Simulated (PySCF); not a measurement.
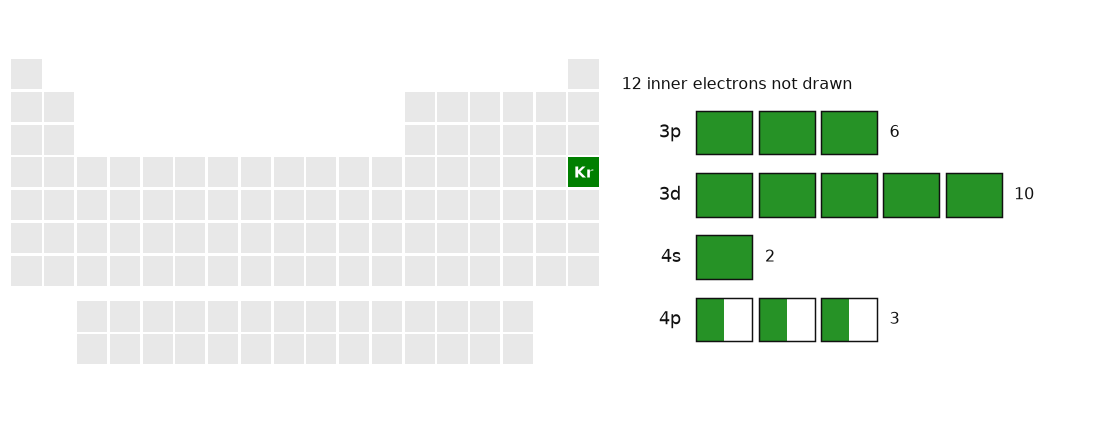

**Figure 1.** Left, the place of krypton in the periodic table; right, the outer shells of the nominal configuration: a box for each of the 2l + 1 orbitals, shaded by the share of the shell that is filled, with the electron count at the right.

**Kr³⁺: atomic calculation**

System: Kr³⁺, configuration 1s2 2s2 2p6 3s2 3p6 3d10 4s2 4p3, multiplicity 4.
Method: unrestricted HF, def2-QZVPPD, non-relativistic, point nucleus (PySCF).

## Summary

```
                                             quantity                      value
                                              outcome                  converged
                                         total energy         −2749.4609 hartree
                                       kinetic energy          2749.3987 hartree
−E/T (1 by the virial theorem at the basis-set limit)                     1.0000
                                                 ⟨S²⟩                      3.751
                                       SCF iterations                          1
                                             hardware  1 CPU thread, shared host
                                             CPU time      1 s (integrals apart)
```

## Input file
```python
from pyscf import gto, scf, dft, mp, cc
import basis_set_exchange as bse
mol = gto.M(atom="Kr 0 0 0", charge=3, spin=3, symmetry="D2h",
            basis=gto.basis.parse(bse.get_basis("def2-QZVPPD", elements=["Kr"], fmt="nwchem")))
mf = scf.UHF(mol)
mf.irrep_nelec = {'Ag': (6, 6), 'B1g': (1, 1), 'B2g': (1, 1), 'B3g': (1, 1), 'B1u': (3, 2), 'B2u': (3, 2), 'B3u': (3, 2)}
mf.kernel()
```

The script is an equivalent of what the driver set up; the driver started from orbitals of its own, so the log can be shorter than this script's would be, and it computed the properties (radii, ⟨L²⟩, response) afterwards. It held the occupations shell by shell, which the script's counts by irreducible representation don't always enforce.

## Output (extracts)
```
damping factor = 0
level_shift factor = 0
DIIS = <class 'pyscf.scf.diis.CDIIS'>
diis_start_cycle = 1
diis_space = 10
diis_damp = 0
SCF conv_tol = 1e-09
SCF conv_tol_grad = None
number electrons alpha = 18  beta = 15
cycle= 1 E= -2749.46085591094  delta_E= -3.18e-11  |g|= 4.9e-06  |ddm|= 1.14e-05
converged SCF energy = -2749.46085591094  <S^2> = 3.7506759  2S+1 = 4.0003379
```

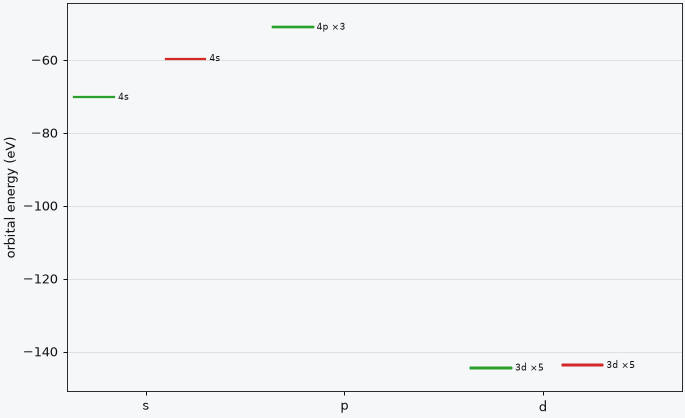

**Figure 2.** Orbital energies of the mean field, from the top down to −144.4 eV, by angular momentum, α spin at the left of each column and β at the right; ×n counts the orbitals under one label. The highest filled orbital is 4p α at −51.0 eV, the lowest empty one p β at −33.5 eV.

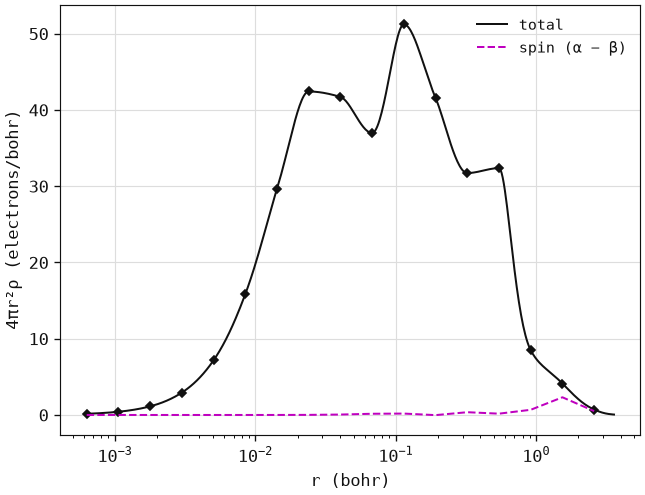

**Figure 3.** Spherically averaged radial density 4πr²ρ of the mean field and its spin part; markers are the stored points, which are sparse, and the line is a monotone interpolation between them. The largest stored value is 51.2 electrons/bohr at r = 0.11 bohr. Root-mean-square radii of the shells: 2s 0.203, 3s 0.575, 3p 0.586, 3d 0.606, 4s 1.60, 4p 1.78 bohr.
